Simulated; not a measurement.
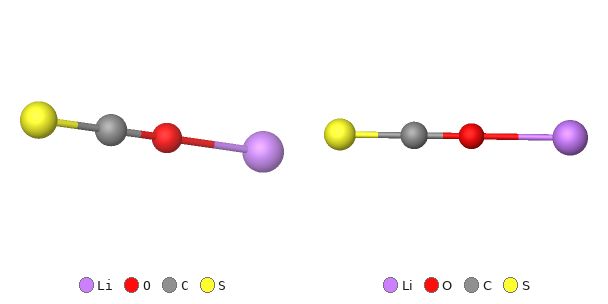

Simulated data, not a measurement (program: the program).

Both panels show the same species.

State: charge +1, singlet. Geometry: a pair of rigid molecules at a changed separation.

> Give the formula.

CLiOS(+), 4 atoms: 1 carbon, 1 lithium, 1 oxygen and 1 sulfur.

> Count the bonded pairs by element.

1 Li–O, 1 C–O, 1 C–S. Sticks follow a distance rule.

Cost: the PBE-D4/def2-TZVPPD run behind this (4 atoms in its input) took 1.1 s on 2 threads of Arm Neoverse V2. The host was shared with other jobs. The program was a development build.
